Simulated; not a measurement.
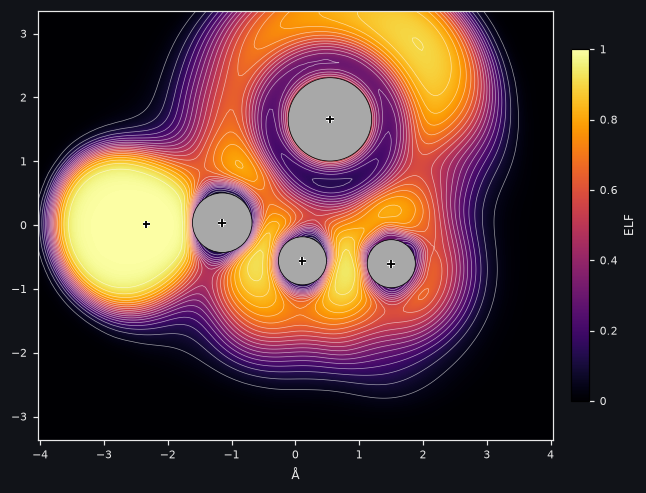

The ELF on a plane through atoms (crosses mark nuclei in the plane; grey discs cover the cores).

Method: isolated molecule in a Gaussian basis; Kohn-Sham density functional theory, functional PBE0.

Candidates:
A. C2H3OZn (doublet)
B. C2H3BSn
C. AgAsKSn (charge +1)

> Which candidate gave the map?

Candidate B: C2H3BSn on the plane of atoms C2, C1 and B3, which holds C, B, Sn and H. C–B (1.39 Å): the ELF peaks at about 0.90 between the atoms (a covalent bond). C–C (1.39 Å): the ELF peaks at about 0.95 between the atoms; localised, covalent bonding.

Time and hardware: 3 timed runs behind this (inputs of 4 to 7 atoms) took 5.4 to 9 s of wall time each, on 2 threads of Arm Neoverse V2. The hosts were shared, and the program was a development build.
